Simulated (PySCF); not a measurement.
## CH₆Ge₂O: geometry relaxation

The run: geometry relaxation of CH₆Ge₂O, SMILES [CH3][Ge][O][GeH3]. Method and program: PBE0-D3(BJ)/def2-SVP geometry optimisation, gas phase (PySCF 2.14.0).

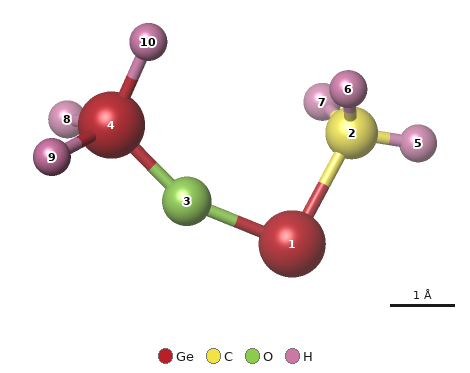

Figure 1. The structure as given in the input (ball-and-stick view, seen at a tilt; atoms are numbered from 1 in the order of the input). Sticks mark near contacts.

### The input
```
{"job": {"xc": "PBE0", "basis": "def2-SVP", "d3": "d3bj", "grid": 2, "kind": "geom", "shake": 0.01}, "charge": 0, "multiplicity": 1}
Ge     0.819611    -1.657048    -0.715397
C      1.975615    -0.198772     0.134571
O     -0.798642    -0.840740    -0.526989
Ge    -1.885802     0.376834    -0.042003
H      3.035876    -0.465210     0.107079
H      1.683434    -0.036053     1.174131
H      1.866211     0.753027    -0.386297
H     -2.081677     1.292532    -1.221229
H     -3.179281    -0.366743     0.311711
H     -1.393793     1.116590     1.165896
```

The first line tells a small driver script what to run in PySCF; the rest is the geometry in Å.

Machine: 1 CPU thread, shared host.

Launch command:
```bash
OMP_NUM_THREADS=1 python <driver script> task.json out
```

### The program's output
```
step   0  E = -4269.69169295  max force = 0.043532
step   1  E = -4269.69711870  max force = 0.024434
step   2  E = -4269.69817027  max force = 0.004685
step   3  E = -4269.69843337  max force = 0.003766
step   4  E = -4269.69865209  max force = 0.005637
step   5  E = -4269.69877423  max force = 0.004039
step   6  E = -4269.69887538  max force = 0.001264
step   7  E = -4269.69893009  max force = 0.002052
step   8  E = -4269.69902329  max force = 0.003566
step   9  E = -4269.69912486  max force = 0.004573
step  10  E = -4269.69923936  max force = 0.003024
step  11  E = -4269.69929198  max force = 0.000486
step  12  E = -4269.69930054  max force = 0.000446
optimisation converged
```

### Trajectory as extended XYZ (Å, eV, eV/Å), 13 frames, from step=0 to step=12
```
10
Properties=species:S:1:pos:R:3:forces:R:3 step=0 energy=-116184.22884
Ge    0.8196   -1.6570   -0.7154   -0.4966   0.9286   0.3649
C     1.9756   -0.1988    0.1346   -0.2541  -0.6680  -0.3731
O    -0.7986   -0.8407   -0.5270    2.2385  -2.0398  -0.7394
Ge   -1.8858    0.3768   -0.0420   -1.3767   0.5184   0.3664
H     3.0359   -0.4652    0.1071    0.2543  -0.1450   0.0308
H     1.6834   -0.0360    1.1741   -0.1505   0.0215   0.3782
H     1.8662    0.7530   -0.3863   -0.1771   0.3655  -0.2624
H    -2.0817    1.2925   -1.2212   -0.1414   0.4909  -0.4454
H    -3.1793   -0.3667    0.3117   -0.2233   0.0608   0.0390
H    -1.3938    1.1166    1.1659    0.3269   0.4671   0.6410
10
Properties=species:S:1:pos:R:3:forces:R:3 step=1 energy=-116184.37649
Ge    0.8768   -1.6562   -0.7105    0.7906  -0.1521   0.0191
C     1.9074   -0.1602    0.1506    0.0607  -0.0482  -0.0269
O    -0.7297   -0.9816   -0.5910   -1.2565   0.6478   0.1825
Ge   -1.8435    0.3314   -0.0567    0.3204  -0.3197  -0.1197
H     2.9880   -0.3711    0.1607    0.0147   0.0055   0.0258
H     1.5722   -0.0052    1.1911   -0.0231  -0.0140   0.0000
H     1.7481    0.7892   -0.3897   -0.0439  -0.0053  -0.0240
H    -2.0380    1.3005   -1.2439    0.0326  -0.0741   0.0738
H    -3.1723   -0.3533    0.3223    0.0789   0.0264  -0.0408
H    -1.2672    1.0807    1.1685    0.0257  -0.0663  -0.0898
10
Properties=species:S:1:pos:R:3:forces:R:3 step=2 energy=-116184.40510
Ge    0.8876   -1.6572   -0.7112    0.0084   0.1062   0.0467
C     1.8994   -0.1551    0.1521    0.0077  -0.0089  -0.0086
O    -0.7587   -0.9877   -0.5975   -0.1808   0.0149   0.0027
Ge   -1.8378    0.3263   -0.0577    0.2409  -0.1555  -0.0434
H     2.9831   -0.3507    0.1747   -0.0113  -0.0026   0.0032
H     1.5495   -0.0039    1.1885   -0.0130   0.0005  -0.0046
H     1.7263    0.7893   -0.3933   -0.0152  -0.0082  -0.0023
H    -2.0191    1.2955   -1.2384   -0.0159   0.0281  -0.0046
H    -3.1688   -0.3351    0.3306   -0.0258   0.0070   0.0005
H    -1.2198    1.0528    1.1536    0.0051   0.0185   0.0104
10
Properties=species:S:1:pos:R:3:forces:R:3 step=3 energy=-116184.41226
Ge    0.8914   -1.6661   -0.7125   -0.0424   0.0839   0.0300
C     1.8672   -0.1460    0.1517    0.0194   0.0018   0.0079
O    -0.7654   -1.0128   -0.6092   -0.0036  -0.1937  -0.0805
Ge   -1.8037    0.3154   -0.0580    0.0680   0.0474   0.0354
H     2.9535   -0.3216    0.1904   -0.0059   0.0081   0.0013
H     1.4983    0.0050    1.1815   -0.0001   0.0031  -0.0035
H     1.6803    0.7903   -0.4029    0.0035  -0.0014  -0.0010
H    -1.9769    1.2985   -1.2290   -0.0122   0.0259  -0.0082
H    -3.1487   -0.3114    0.3411   -0.0181   0.0053   0.0029
H    -1.1542    1.0231    1.1484   -0.0087   0.0196   0.0159
10
Properties=species:S:1:pos:R:3:forces:R:3 step=4 energy=-116184.41821
Ge    0.8917   -1.6847   -0.7005   -0.0297   0.0488   0.0091
C     1.8267   -0.1304    0.1472   -0.0077  -0.0008   0.0099
O    -0.7808   -1.0607   -0.6252    0.1097  -0.2899  -0.1036
Ge   -1.7590    0.2980   -0.0556   -0.0975   0.2312   0.0900
H     2.9153   -0.2805    0.2093    0.0019   0.0008  -0.0066
H     1.4344    0.0350    1.1660    0.0135   0.0074   0.0023
H     1.6279    0.7888   -0.4314    0.0157   0.0096  -0.0010
H    -1.9016    1.3117   -1.2070    0.0064   0.0005  -0.0023
H    -3.1317   -0.2709    0.3399    0.0039  -0.0054  -0.0013
H    -1.0812    0.9679    1.1585   -0.0161  -0.0022   0.0036
10
Properties=species:S:1:pos:R:3:forces:R:3 step=5 energy=-116184.42154
Ge    0.8876   -1.7017   -0.6734    0.0003   0.0128  -0.0141
C     1.8051   -0.1173    0.1388   -0.0284   0.0054   0.0069
O    -0.7941   -1.0980   -0.6283    0.0899  -0.1983  -0.0412
Ge   -1.7363    0.2872   -0.0495   -0.1161   0.2077   0.0577
H     2.8941   -0.2577    0.2123    0.0062  -0.0076  -0.0087
H     1.4051    0.0748    1.1498    0.0175   0.0088   0.0049
H     1.6053    0.7842   -0.4671    0.0136   0.0095   0.0004
H    -1.8301    1.3275   -1.1831    0.0155  -0.0116   0.0014
H    -3.1339   -0.2417    0.3145    0.0119  -0.0106  -0.0055
H    -1.0611    0.9169    1.1873   -0.0103  -0.0161  -0.0017
10
Properties=species:S:1:pos:R:3:forces:R:3 step=6 energy=-116184.42429
Ge    0.8805   -1.7218   -0.6255    0.0266  -0.0129  -0.0365
C     1.7928   -0.1021    0.1243   -0.0334   0.0116   0.0001
O    -0.8073   -1.1342   -0.6158    0.0091  -0.0152   0.0650
Ge   -1.7262    0.2786   -0.0388   -0.0495   0.0567  -0.0257
H     2.8818   -0.2420    0.1996    0.0062  -0.0100  -0.0046
H     1.3986    0.1326    1.1286    0.0115   0.0056   0.0054
H     1.5960    0.7754   -0.5171    0.0018   0.0017   0.0010
H    -1.7388    1.3467   -1.1502    0.0148  -0.0105   0.0051
H    -3.1524   -0.2140    0.2570    0.0091  -0.0070  -0.0093
H    -1.0832    0.8551    1.2394    0.0039  -0.0201  -0.0005
10
Properties=species:S:1:pos:R:3:forces:R:3 step=7 energy=-116184.42578
Ge    0.8770   -1.7351   -0.5898    0.0214  -0.0068  -0.0392
C     1.7864   -0.0918    0.1128   -0.0119   0.0069  -0.0039
O    -0.8134   -1.1557   -0.5941   -0.0385   0.0669   0.1055
Ge   -1.7237    0.2744   -0.0309    0.0165  -0.0491  -0.0632
H     2.8763   -0.2306    0.1794    0.0029  -0.0021   0.0003
H     1.4052    0.1691    1.1157    0.0024  -0.0009   0.0025
H     1.5846    0.7695   -0.5489   -0.0056  -0.0036   0.0008
H    -1.6712    1.3553   -1.1278    0.0078  -0.0004   0.0051
H    -3.1675   -0.1957    0.2075    0.0004   0.0008  -0.0104
H    -1.1122    0.8149    1.2775    0.0047  -0.0116   0.0026
10
Properties=species:S:1:pos:R:3:forces:R:3 step=8 energy=-116184.42831
Ge    0.8727   -1.7590   -0.5195    0.0025   0.0041  -0.0383
C     1.7723   -0.0718    0.0877    0.0316  -0.0050  -0.0117
O    -0.8244   -1.1993   -0.5355   -0.0800   0.1512   0.1327
Ge   -1.7160    0.2650   -0.0145    0.0982  -0.1834  -0.0911
H     2.8653   -0.2013    0.1274   -0.0054   0.0132   0.0070
H     1.4227    0.2324    1.0899   -0.0150  -0.0116  -0.0001
H     1.5466    0.7577   -0.6062   -0.0143  -0.0081   0.0017
H    -1.5274    1.3626   -1.0782   -0.0043   0.0178   0.0033
H    -3.1896   -0.1530    0.1000   -0.0140   0.0151  -0.0108
H    -1.1805    0.7410    1.3501    0.0005   0.0068   0.0072
10
Properties=species:S:1:pos:R:3:forces:R:3 step=9 energy=-116184.43108
Ge    0.8728   -1.7779   -0.4596   -0.0169   0.0143  -0.0257
C     1.7600   -0.0556    0.0630    0.0637  -0.0134  -0.0206
O    -0.8314   -1.2390   -0.4615   -0.0822   0.1665   0.1076
Ge   -1.7074    0.2558    0.0006    0.1253  -0.2351  -0.0738
H     2.8558   -0.1683    0.0636   -0.0108   0.0234   0.0113
H     1.4472    0.2743    1.0694   -0.0280  -0.0192  -0.0010
H     1.4952    0.7487   -0.6465   -0.0144  -0.0078   0.0049
H    -1.3919    1.3567   -1.0288   -0.0115   0.0270  -0.0005
H    -3.1984   -0.1104   -0.0087   -0.0207   0.0232  -0.0102
H    -1.2604    0.6899    1.4100   -0.0045   0.0212   0.0080
10
Properties=species:S:1:pos:R:3:forces:R:3 step=10 energy=-116184.43419
Ge    0.8779   -1.7839   -0.4402   -0.0251   0.0196  -0.0017
C     1.7606   -0.0504    0.0502    0.0617  -0.0147  -0.0232
O    -0.8293   -1.2555   -0.3979   -0.0461   0.0864   0.0388
Ge   -1.7068    0.2500    0.0066    0.0893  -0.1555  -0.0208
H     2.8575   -0.1444    0.0126   -0.0099   0.0218   0.0101
H     1.4777    0.2698    1.0687   -0.0299  -0.0192  -0.0013
H     1.4561    0.7514   -0.6457   -0.0071  -0.0001   0.0041
H    -1.3329    1.3414   -1.0141   -0.0095   0.0226  -0.0045
H    -3.2012   -0.0950   -0.0702   -0.0147   0.0171  -0.0062
H    -1.3178    0.6909    1.4313   -0.0088   0.0220   0.0048
10
Properties=species:S:1:pos:R:3:forces:R:3 step=11 energy=-116184.43562
Ge    0.8831   -1.7814   -0.4519   -0.0133   0.0053   0.0029
C     1.7652   -0.0516    0.0491    0.0250  -0.0042  -0.0151
O    -0.8241   -1.2552   -0.3799    0.0036  -0.0066  -0.0013
Ge   -1.7063    0.2456    0.0062    0.0143  -0.0140   0.0047
H     2.8625   -0.1319    0.0060   -0.0044   0.0101   0.0061
H     1.4802    0.2472    1.0736   -0.0165  -0.0094   0.0015
H     1.4464    0.7579   -0.6311    0.0004   0.0036   0.0016
H    -1.3387    1.3314   -1.0243   -0.0007   0.0075  -0.0020
H    -3.2015   -0.0986   -0.0721   -0.0038   0.0020  -0.0012
H    -1.3253    0.7108    1.4259   -0.0046   0.0057   0.0027
10
Properties=species:S:1:pos:R:3:forces:R:3 step=12 energy=-116184.43586
Ge    0.8858   -1.7829   -0.4530   -0.0044  -0.0006  -0.0031
C     1.7615   -0.0498    0.0467    0.0075   0.0003  -0.0071
O    -0.8225   -1.2600   -0.3781    0.0124  -0.0184  -0.0015
Ge   -1.7004    0.2423    0.0076   -0.0126   0.0229   0.0024
H     2.8594   -0.1227    0.0122   -0.0001   0.0043   0.0046
H     1.4652    0.2467    1.0688   -0.0064  -0.0033   0.0018
H     1.4419    0.7578   -0.6356    0.0029   0.0010   0.0013
H    -1.3274    1.3300   -1.0198    0.0008  -0.0005   0.0011
H    -3.1972   -0.0947   -0.0764    0.0007  -0.0029  -0.0003
H    -1.3246    0.7075    1.4290   -0.0009  -0.0027   0.0009
```

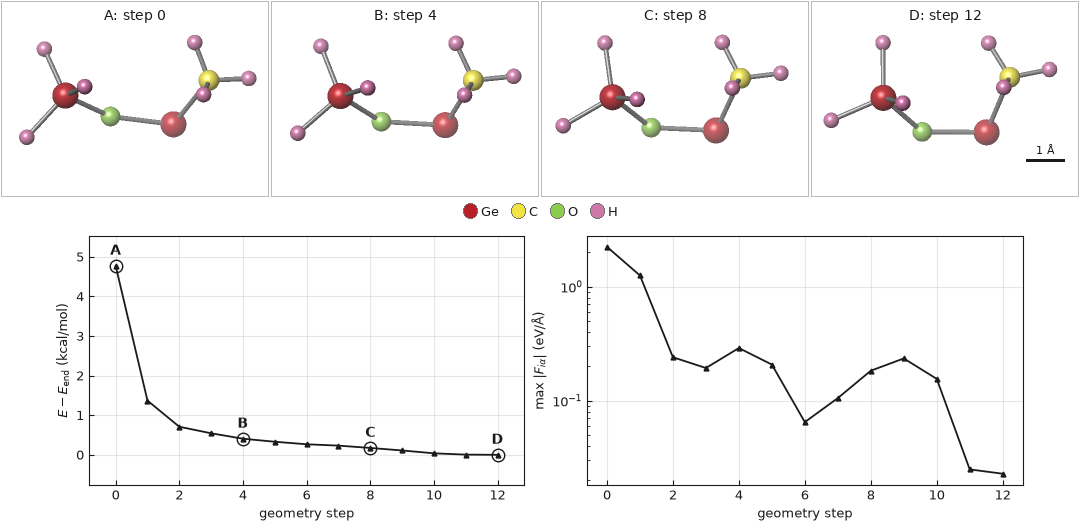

Figure 2. Frames of the relaxation (ball-and-stick view, seen at a tilt) above the curves, on which the letters mark them (steps are counted from 0).

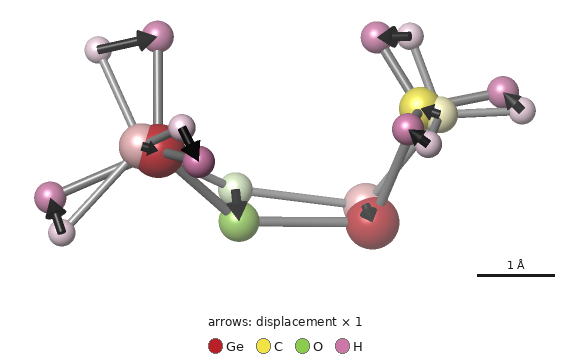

Figure 3. Start (faint) and end (solid) with the displacements as black arrows, at true length (ball-and-stick view, seen at a tilt). The two geometries are laid on each other by the best rigid fit. The energy falls by 4.77 kcal/mol in 12 geometry steps. The largest force component goes from 2.2 to 0.023 eV/Å. The largest move after the best rigid fit is that of H8, 0.82 Å. Largest moves by element: H 0.82 Å, O 0.42 Å, Ge 0.27 Å, C 0.26 Å. Distances before and after: O3–Ge4 1.703 → 1.782 Å, Ge4–H10 1.499 → 1.542 Å, Ge1–C2 2.046 → 2.005 Å, Ge4–H8 1.506 → 1.542 Å. Among the angles that change: Ge1–O3–Ge4 156.5° → 136.6°, O3–Ge4–H10 111.9° → 109.5°, O3–Ge4–H8 107.1° → 109.3°. (Atoms are counted from 1 in the order of the input.)

### Key numbers

```json
{"quantity": "outcome", "value": "converged"}
{"quantity": "total energy", "value": "−4269.699301 hartree"}
{"quantity": "dipole moment", "value": "1.51 D"}
{"quantity": "point group", "value": "C1"}
{"quantity": "wall time", "value": "95 s"}
{"quantity": "peak memory", "value": "0.63 GiB"}
```

Hardware used: one thread of Intel Xeon Platinum 8488C. The machine was shared with other jobs.
